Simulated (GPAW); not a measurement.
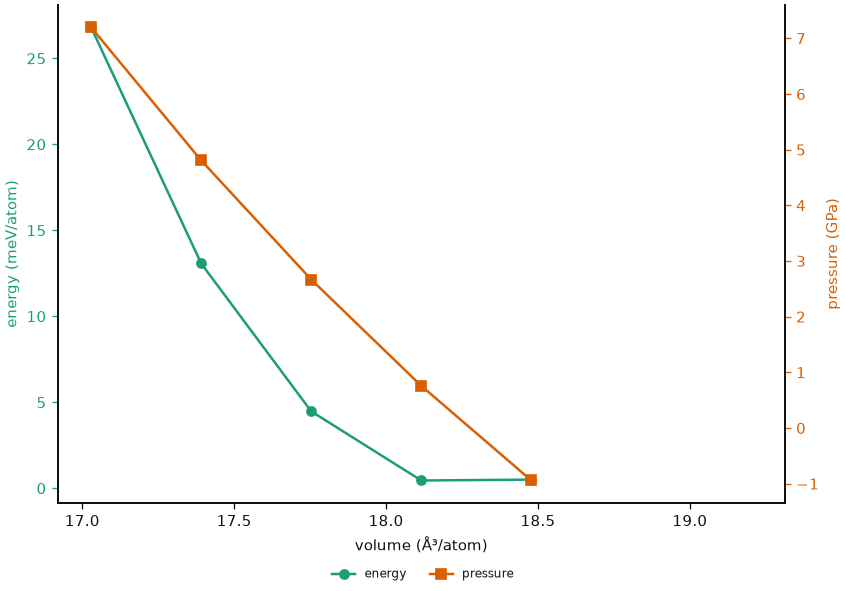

The picture above shows the energy and pressure against volume for Ba₂Tl₅V₃O₁₂, space group P-3m1 (No. 164) (cell built by us, not taken from a database).

Starting cell:
```xyz
22
Lattice="8.1542 0.0000 0.0000 -4.0771 7.0618 0.0000 0.0000 0.0000 6.9213" Properties=species:S:1:pos:R:3 pbc="T T T"
Ba    0.0000    0.0000    1.6301
Ba    0.0000    0.0000    5.2912
V     4.0771    0.0000    0.0000
V    -2.0386    3.5309    0.0000
V     2.0386    3.5309    0.0000
Tl    4.0771    0.0000    3.4606
Tl   -2.0386    3.5309    3.4606
Tl    2.0386    3.5309    3.4606
Tl    0.0000    4.7078    1.5565
Tl    4.0771    2.3539    5.3648
O     1.3636    2.4246    5.6370
O     1.2955    7.0304    5.6370
O    -2.6592    4.6685    5.6370
O     1.4179    2.3932    1.2843
O     5.4407    4.6372    1.2843
O     5.3726    0.0314    1.2843
O     2.7135    4.6372    1.2843
O     2.7816    0.0314    1.2843
O     6.7363    2.3932    1.2843
O     2.6592    4.6685    5.6370
O    -1.3636    2.4246    5.6370
O    -1.2955    7.0304    5.6370
```

Calculation (GPAW 26.7.0): PAW DFT in plane waves, on a grid or in atomic orbitals, collinear spins; energies at scaled volumes of the given cell, shape and fractions fixed, counted from the fit's minimum, third-order Birch-Murnaghan fit. Level: PBE, collinear spin.

```csv
setting,value
k mesh,4×4×4
occupations,Fermi–Dirac
smearing width,0.05 eV
potentials,GPAW PAW data sets (gpaw data 1.2.1)
wave cutoff,800 eV
program settings,basis pw
```

The points at volume 18.84 Å³/atom and 19.20 Å³/atom are left out of the plot. What values does the calculation give there?

```json
{"volume (Å³/atom)": "18.84", "energy (meV/atom)": "4.20", "pressure (GPa)": "-2.46"}
{"volume (Å³/atom)": "19.20", "energy (meV/atom)": "11.17", "pressure (GPa)": "-3.81"}
```

Note: spin-orbit coupling left out, heavy elements; shape and atomic fractions are frozen while scaling, which makes layered, chain and framework solids too stiff.

The PBE equation of state behind this (22 atoms in its input) took 34 min on 8 MPI ranks of Intel Xeon 6975P-C (Granite Rapids). The host was shared with other jobs.
